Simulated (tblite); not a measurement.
# C$_{5}$H$_{7}$BrO$_{2}$SSi: frequency calculation

The run: frequency calculation of C$_{5}$H$_{7}$BrO$_{2}$SSi. Method and program: GFN2-xTB harmonic vibrations, gas phase (tblite 0.8.0).

It belongs to a series of runs on one base structure; here: H replaced by Br.

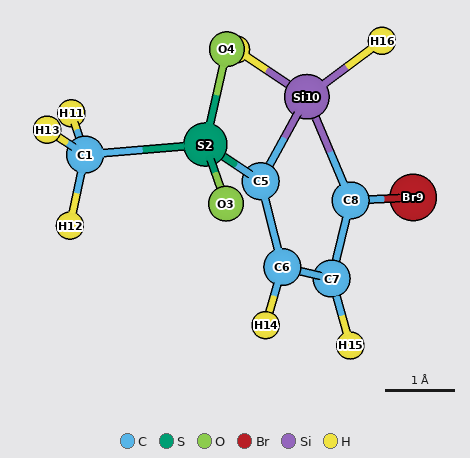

Figure 1. The structure as given in the input (ball-and-stick view, seen at a tilt; atoms are numbered from 1 in the order of the input).

## Input
```
{"job": {"kind": "ir", "xc": "GFN2-xTB", "basis": "xTB"}, "charge": 0, "multiplicity": 1}
C     -2.529282     0.775343    -0.325522
S     -1.658008    -0.568896     0.528047
O     -2.158856    -1.823936     0.039303
O     -1.713758    -0.310981     1.944665
C      0.027840    -0.350190     0.078796
C      0.630238    -0.841947    -1.009815
C      2.052846    -0.562373    -1.116581
C      2.562300     0.116819    -0.076843
Br     4.376558     0.608977     0.013714
Si     1.229280     0.493125     1.246990
H     -2.095666     1.711119     0.001482
H     -2.411646     0.633002    -1.391761
H     -3.574376     0.721385    -0.047147
H      0.123276    -1.413616    -1.772551
H      2.617856    -0.893070    -1.974736
H      1.507817    -0.215859     2.486422
H      1.006583     1.933127     1.365626
```

The first line tells a small driver script what to run in tblite; the rest is the geometry in Å.

Machine: 1 CPU thread, shared host.

Run as:
```bash
OMP_NUM_THREADS=1 python <driver script> task.json out
```

## Output
```
mode    cm-1     km/mol
  1      19.7      5.25
  2      52.5      7.85
  3      56.4      2.99
  4     116.5      0.42
  5     125.1      4.86
  6     175.7      0.40
  7     195.7     11.63
  8     253.7      0.03
  9     275.3      1.58
 10     288.6      3.56
 11     336.9      3.90
 12     375.4      3.62
 13     392.4     19.81
 14     438.3     35.94
 15     486.9     81.86
 16     519.3    107.09
 17     534.2     32.39
 18     561.4    107.15
 19     616.4     56.75
 20     650.0     36.83
 21     702.9    176.81
 22     724.1    162.82
 23     831.0     56.96
 24     842.9     75.54
 25     852.9      7.40
 26     887.7      0.39
 27     908.1     29.65
 28     994.0     82.29
 29    1065.6     22.80
 30    1112.6    364.81
 31    1209.6      0.83
 32    1247.9    431.87
 33    1261.7     50.99
 34    1265.9     40.37
 35    1423.1      5.93
 36    1433.0     12.13
 37    1517.7    166.02
 38    1614.2     17.02
 39    2288.5    188.02
 40    2351.7    166.61
 41    3064.0      1.75
 42    3080.2     11.60
 43    3081.0      5.16
 44    3087.8      6.86
 45    3089.4     16.10
```

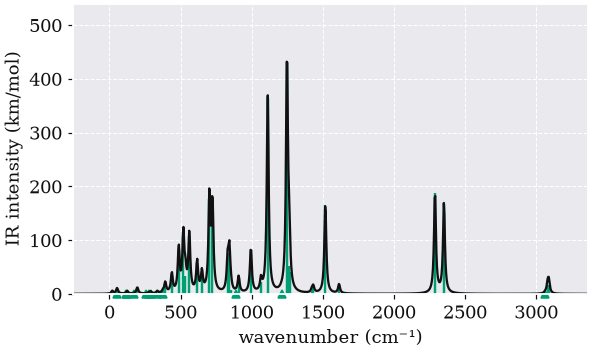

Figure 2. Harmonic infrared spectrum, unscaled: sticks (degenerate modes added up, dark ones marked on the axis) with a Lorentzian envelope of 16 cm⁻¹ full width, scaled to the tallest stick. 45 modes from 20 to 3089 cm⁻¹, none imaginary. The strongest line is at 1248 cm⁻¹ (432 km/mol).

## Results in brief

| quantity | value |
| --- | --- |
| outcome | converged |
| total energy | −854.0976 eV |
| zero-point energy | 66.3440 kcal/mol |
| wall time | 0.89 s |
| peak memory | 0.18 GiB |

Hardware used: one thread of Arm Neoverse V2. The machine was shared with other jobs.
